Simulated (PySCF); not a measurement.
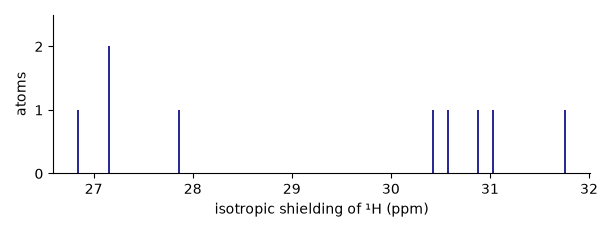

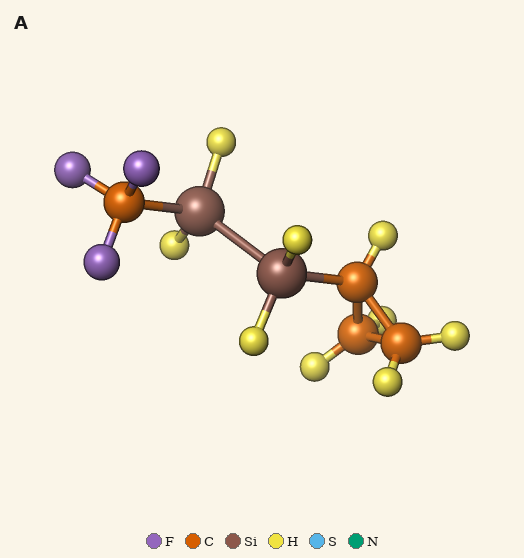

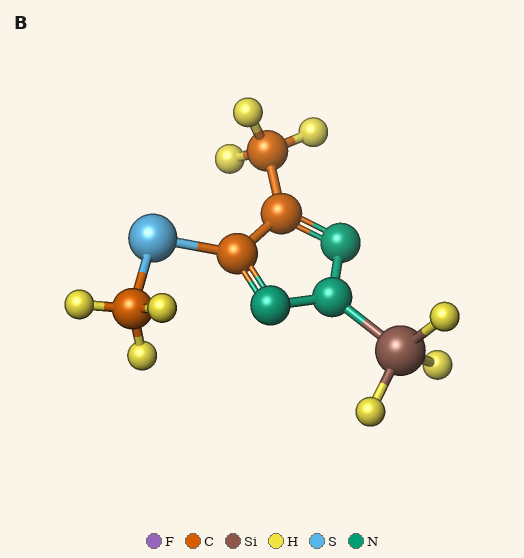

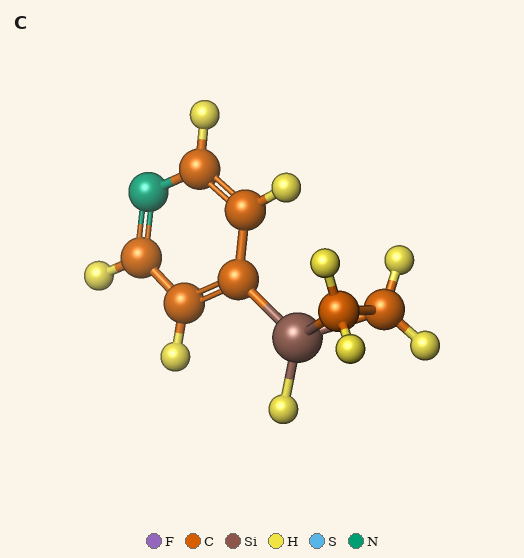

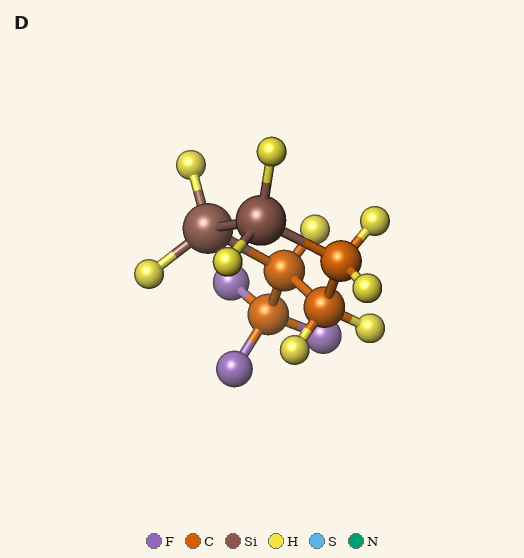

The sticks are computed shieldings of one of the molecules, for one fixed geometry (PBE0-D3(BJ)/def2-SVP) with near-equal lines merged to their mean. Low shielding means a high chemical shift. Method: GIAO PBE0/pcSseg-1 NMR shielding, non-relativistic, gas phase (PySCF 2.14.0).

Which molecule gives this pattern?

Answer. A, `FC(F)(F)[SiH2][SiH2]C1CC1`. Its 9 H atoms give lines at 26.84, 27.15 (2 atoms), 27.86, 30.43, 30.58, 30.88, 31.03, 31.76 ppm.

Timing: 4 timed runs behind this (PBE0/pcSseg-1 NMR shielding; inputs of 18 atoms) took 28 to 40 s of wall time each, on one thread of various Arm Neoverse and Intel Xeon processors. The hosts were shared with other jobs.
